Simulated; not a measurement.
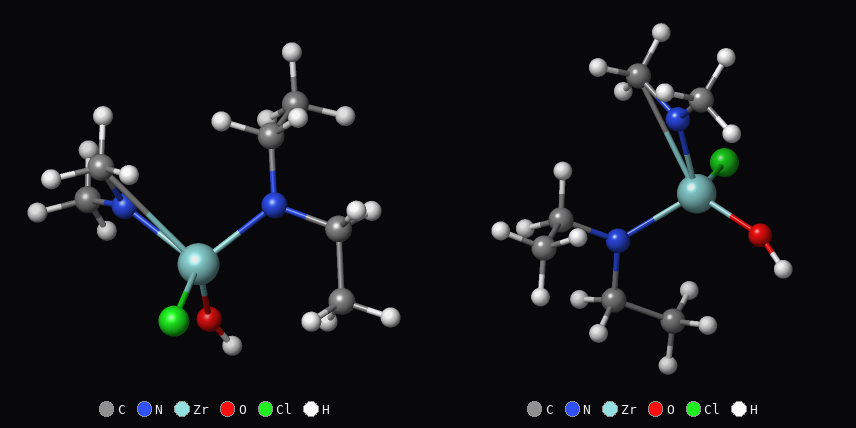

Two views of one molecule.

The species is neutral and a spin singlet. The geometry was computed by an optimisation with PBE0-D4/def2-TZVP. No frequency run is at hand to confirm it as a minimum.

Description:

The molecule is C₆H₁₇ClN₂OZr. The point group is C1. Coordination, clear cases only: 5 C tetrahedral; 2 N trigonal planar; 1 O bent.

Run time: the PBE0-D4/def2-TZVP relaxation behind this (28 atoms in its input) needed 72 s on one NVIDIA H100 GPU, with 11 threads (processor not recorded). The program was a development build.
